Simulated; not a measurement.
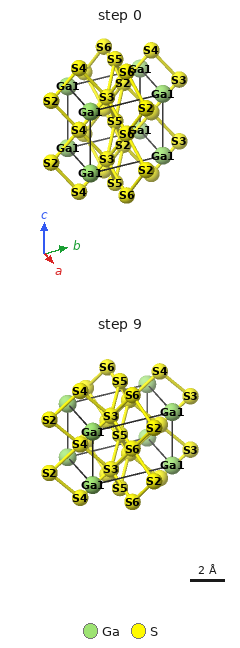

The structure of a crystal of GaS₅ (a generated structure, set up in P6/mmm) before (top) and after (bottom) a relaxation, at one scale.

The picture is a ball-and-stick view of the cell of the calculation, seen slightly off an axis.

Method: DFT PBE, scalar-relativistic, plane waves, PAW. Set-up: plane-wave cutoff 420 eV; k-point mesh 6 × 6 × 10; occupations gaussian; smearing width 0.1 eV; no spin polarisation; cell and atoms relaxed; force threshold 0.01 eV/Å; at most 80 steps.

> Summarise the run.

No atom moves by more than 0.005 Å relative to the cell. The drawn cell changes as follows: a = b 5.935 → 6.531 Å (+10.0 %), c 3.827 → 3.306 Å (−13.6 %); the volume changes by +4.6 %. Near-neighbour distances that change, for instance: S2–S4 2.568 → 2.507 Å. Bond angles that change, for instance: S2–S6–S3 83.7° → 97.5°, S4–S2–S4 96.3° → 82.5°, S4–S2–S5 70.6° → 81.3°. The space group stays P6/mmm (No. 191). After 6 accepted moves (9 points after the start) the energy has fallen by 117 meV per atom. All forces vanish by symmetry, so only the cell relaxes. Pressure: 0.59 GPa at the start and 0.01 GPa at the end. The line search rejected the trial step at point 4 of the run, counted from 0. The SCF was repeated twice at an unchanged geometry on a basis and grid sized afresh for the cell, which shifted the energy by 0.6 meV per atom at most. The run took 3.2 min on 1 thread of Intel(R) Xeon(R) Processor @ 2.50GHz (Skylake/Cascade Lake), with other jobs on the host, peak memory 0.48 GiB.
